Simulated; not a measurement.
# A MoS2/WS2 heterostructure: alignment and tunnelling, part 5 of 5

Is the second crystal in MoS2/WS2 a barrier for electrons, for holes, or both? The lead is MoS2 3R layers and the layer set into it WS2 3R layers, on a common net of side 3.17 Å (+0.0 % and +0.0 % against typed lattice constants near PBE's). Layer spacings come from each crystal relaxed along the normal on that net, and the joins take the mean spacing. The first steps treat the bulk crystals alone. r2SCAN has lattice constants of its own, so the true strain differs.

r2SCAN+D3(BJ) DFT, plane waves, PAW files (the session's first sound run).

So far. Step 13 (T(E) with relaxed joins, stack MoS2 12 / WS2 9, barrier …): At the listed wavevectors the lead's channels close after -0.56 eV and open again at +0.52 eV (grid energies). At +0.72 eV, 0.2 eV over the upper of these grid energies, the mean transmission is 0.051, and at -0.76 eV it is 0.42. In the worse lead the potential repeats within 3.4 meV, which the program lets pass. Step 14 (Band offsets on the relaxed joins): The valence offset is +0.16 eV.

## (15) A repeat with changed settings: output.transmission.temperature = 150.0

This step: r2SCAN DFT, plane waves, PAW files; ballistic transmission by layer matching, the first crystal as both leads; changed: output.transmission.temperature = 150.0.

System of this step: MoS2 (12) / WS2 (3). The cell holds 15 atoms: 10 S, 4 Mo and 1 W. Its edges and angles: a = 3.170 Å, b = 3.170 Å, c = 30.833 Å, α = 92.9°, β = 87.1°, γ = 120.0°. Regions: 0: MoS2, 12 atoms (8 S and 4 Mo); 1: WS2, 3 atoms (2 S and 1 W). The structure's axis is c.

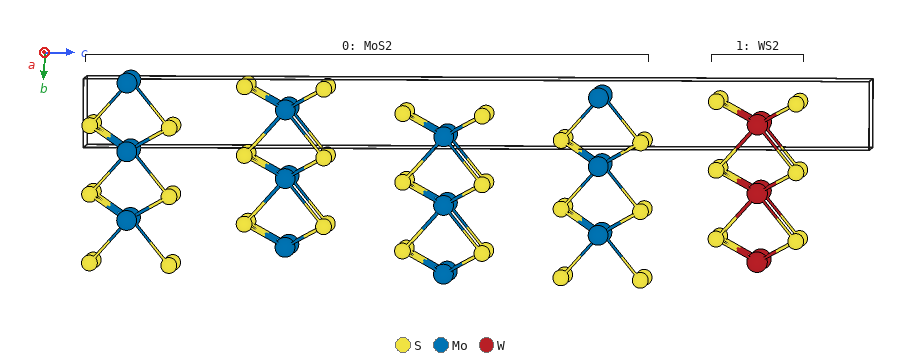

The cell of this step (sulfur yellow, molybdenum blue, tungsten red). Bonds to atoms that aren't drawn are left out. 2×3×1 cells are drawn.

This run repeats an earlier one, its twin (the barrier run, MoS2 12 / WS2 3), with one setting changed (output.transmission.temperature; files written aside). It is meant to test how the leads' temperature enters. Where the input is shown as a difference, that is against the step before, not the twin.

The input, input.yaml:

```yaml
crystal:
  lattice:
    - [3.17, 0.0, 0.0]
    - [-1.585, 2.74530053, 0.0]
    - [1.585, -0.9151001767, 30.7788002728]
  atoms:
    - { symbol: S, position: [0.3333333333, 0.6666666667, 0.0] }
    - { symbol: Mo, position: [-0.0168134999, 0.0168134999, 0.0504404997] }
    - { symbol: S, position: [0.2996969064, 0.7003030936, 0.1009092807] }
    - { symbol: S, position: [-0.066569462, 0.066569462, 0.199708386] }
    - { symbol: Mo, position: [0.5832837048, 0.4167162952, 0.2501488857] }
    - { symbol: S, position: [-0.1002058889, 0.1002058889, 0.3006176667] }
    - { symbol: S, position: [0.5335277427, 0.4664722573, 0.399416772] }
    - { symbol: Mo, position: [0.1833809095, 0.8166190905, 0.4498572716] }
    - { symbol: S, position: [0.4998913158, 0.5001086842, 0.5003260527] }
    - { symbol: S, position: [0.1336249474, 0.8663750526, 0.5991251579] }
    - { symbol: Mo, position: [-0.2165218859, 0.2165218859, 0.6495656576] }
    - { symbol: S, position: [0.0999885205, 0.9000114795, 0.7000344386] }
    - { symbol: S, position: [-0.2664496542, 0.2664496542, 0.7993489627] }
    - { symbol: W, position: [0.3833313673, 0.6166686327, 0.850005898] }
    - { symbol: S, position: [-0.300228492, 0.300228492, 0.900685476] }
kpoints:
  mp_grid: { grid: [12, 12, 1] }
scf:
  occupations: { method: fermi_dirac, width: 0.02585 }
  max_iter: 120
hamiltonian:
  xc: r2scan
output:
  eigenvalues: true
  transmission:
    leads: [[4, 7]]
    kpoints: [[0.0, 0.0], [0.1797, 0.1823]]
    e_range: [-2.0, 2.5]
    de: 0.06
    temperature: 150.0
  write_potential: true
  write_density: true
  volumetric_format: npy
```

The run is started by

```console
dft run input.yaml --threads 4 --pin off --max-ram 10240MiB --backend cpu --events-out ev --progress --plain --runs-dir out
```

Numbers of over 12 decimals in the logs are rounded to 6 here.

The program printed:

```text
[...]
Crystal: 15 atoms, lattice volume = 267.856 Å³
Basis set: ecut = 500 eV, 6755 PW (Γ), exchange–correlation on 96×96×900 points (64 copies of the dense FFT grid, shifted against one another)
Bands: 80, of which v1, the nominal top of the filled ones, is band 65 counted from 1 (64 counted from 0)
Symmetry: 2 space group operations
k-points: 43 of 144 (time reversal used)
[...]
SCF iter   1: F=—  HF=-39339.959673 eV  |F-HF|=—  |Δ(HF+E_count)|=         —  Δρ=1.00e-2  dr2=3.87e-1  dr2_τ=2.92e-1  ethr=1.77e-3  ⟨swp⟩=6.3  Hψ=14359  notcnv=0
[...]
SCF iter  10: F=-39340.200334 eV  HF=-39340.200334 eV  |F-HF|=2.32e-8  |Δ(HF+E_count)|=   4.45e-8  Δρ=1.94e-6  dr2=3.35e-8  dr2_τ=1.50e-9  ethr=7.69e-11  ⟨swp⟩=8.2  Hψ=9437  notcnv=0
SCF 1 converged in 10 iterations: F = -39340.200334 eV  dr2 = 3.35e-8
[...]
transmission: 10 of 96 steps passed
transmission: 26 of 96 steps passed
[...]
transmission: 96 of 96 steps passed
SCF converged after 10 iterations
Free energy (F): -39340.200334 eV
[...]
Internal energy: -39340.200334 eV  (E = F + TS)
E sigma→0 (E₀):  -39340.200334 eV
Fermi energy:    11.458468 eV
[...]
--- Band table (eV; the first three rows and the last of 43) ---
  k-point 0: bands = [... 61 lower, 10.5099, 10.5745, 10.9179, 10.9934, 13.1147, 13.1147, 13.1363, 13.1363, ... 11 higher]
  k-point 1: bands = [... 61 lower, 10.4098, 10.4765, 10.7217, 10.7912, 13.0419, 13.0545, 13.0686, 13.0769, ... 11 higher]
  k-point 2: bands = [... 61 lower, 10.0166, 10.0975, 10.1629, 10.2245, 12.5567, 12.6783, 12.7738, 12.9150, ... 11 higher]
  k-point 42: bands = [... 61 lower, 9.4611, 9.5272, 9.5625, 9.6012, 12.5930, 12.6042, 12.6199, 12.6334, ... 11 higher]
--- Transmission ---
  basis      : 91 plane waves across, 48 finite elements along
  points     : 2, as listed
[...]
channels       : 0.000000e0 a spin
[...]
slowest decay  : 0.2365 /Å at (0.1797, 0.1823)
  junction   : crystal 0 to crystal 0, 10.77 to 35.41 Å
    transmission   : 0.000000e0 a spin
[...]
```

Run time: 15 s. Hardware: 4 threads of AMD EPYC 9R45, shared host; peak memory 1.7 GiB; 60 s of CPU time.

Numbers from this step:

```yaml
free_energy: -39340.2003 eV
fermi_energy: 11.46 eV
potential_step_in_the_lower_lead: 1.7 meV
```

One spin. Table of transmission, mean over the listed wavevectors by energy, zero at the Fermi level:

| energy (eV) | transmission, mean over the listed wavevectors |
| --- | --- |
| -2.0000 | 0.481 |
| -1.7600 | 0 |
| -1.5800 | 0.479 |
| -1.5200 | 0.478 |
| -1.2800 | 0.471 |
| -0.9800 | 0.455 |
| -0.7400 | 0.421 |
| -0.5000 | 0.0787 |
| -0.2600 | 0 |
| -0.0200 | 0 |
| 0.2200 | 0 |
| 0.5200 | 0.0223 |
| 0.7600 | 0.322 |
| 0.8800 | 0.343 |
| 1.0000 | 0.318 |
| 1.2400 | 0 |
| 1.4200 | 0.381 |
| 1.4800 | 0.344 |
| 1.7200 | 0.00106 |
| 1.9600 | 0.0639 |
| 2.0200 | 0.00820 |
| 2.2600 | 0 |
| 2.5000 | 0 |

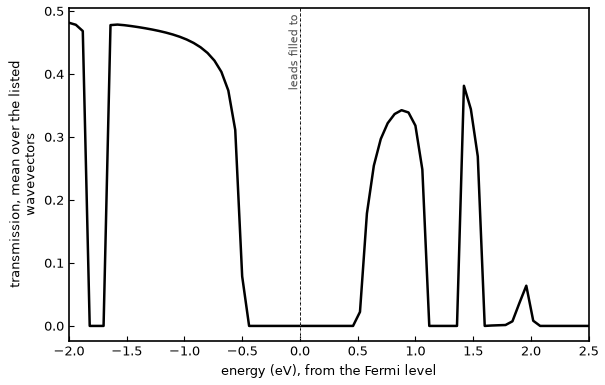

Transmission, mean over the listed wavevectors, plotted against energy.

The temperature enters the conductance and not T(E) itself. No conductance was computed here for it to change.

## (16) Summary of results

```json
{
  "valence-band offset (barrier less lead)": "0.157 eV",
  "conduction-band offset (barrier less lead)": "0.295 eV",
  "valence-band offset, relaxed joins": "0.157 eV",
  "conduction-band offset, relaxed joins": "0.295 eV"
}
```

In words: On joins as laid the valence offset is +0.16 eV and the conduction offset +0.30 eV. The gaps are staggered (type II): the layer blocks electrons and collects holes. The offsets join the lowest edges, whatever their valley, so carriers of one wavevector can meet a higher barrier. On relaxed joins the offsets are +0.16 and +0.30 eV, of the same type. r2SCAN still narrows gaps, if less than LDA and GGA do, and that error enters the offsets. The transmission is the mean over the listed wavevectors alone, without spin-orbit coupling.

[Logs are printed without paths, hosts, clocks, repeated set-up lines and the standing remarks that a program may print on its own settings, such as how far it seeks lower states.]

[Hosts, paths, dates, database ids (printed as entryN), source tags and the programs' standing remarks are cut or masked in the printed files.]
